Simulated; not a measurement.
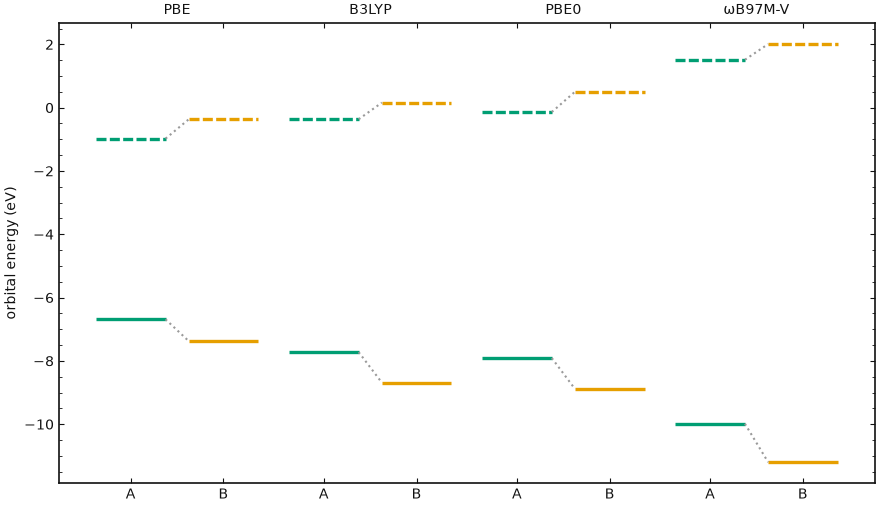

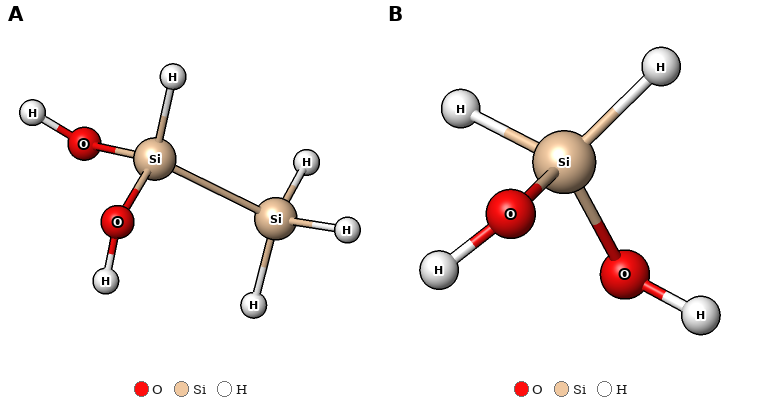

One change: A, Si₂H₆O₂ (SMILES O[SiH](O)[SiH3]), becomes B, SiH₄O₂ (SMILES O[SiH2]O). SiH₃ on Si is replaced by H. HOMO (solid) and LUMO (dashed) computed in def2-TZVPP at PBE0-D4/def2-TZVP geometries, both minima by their frequencies, gas phase. Empty levels above zero depend strongly on the basis.

### What does the change do to HOMO and LUMO?

PBE: the HOMO falls by 0.69 eV, the LUMO rises by 0.61 eV, and the separation goes from 5.71 to 7.01 eV. B3LYP: the HOMO falls by 0.96 eV, the LUMO rises by 0.53 eV, and the separation goes from 7.36 to 8.85 eV. PBE0: the HOMO falls by 0.98 eV, the LUMO rises by 0.64 eV, and the separation goes from 7.77 to 9.39 eV. ωB97M-V: the HOMO falls by 1.21 eV, the LUMO rises by 0.49 eV, and the separation goes from 11.50 to 13.21 eV.

### Do the functionals agree on the effect?

They agree on the direction for both levels; the HOMO shift lies between −1.21 and −0.69 eV and the LUMO shift between 0.49 and 0.64 eV, while the separations themselves differ by up to 6.2 eV between functionals.
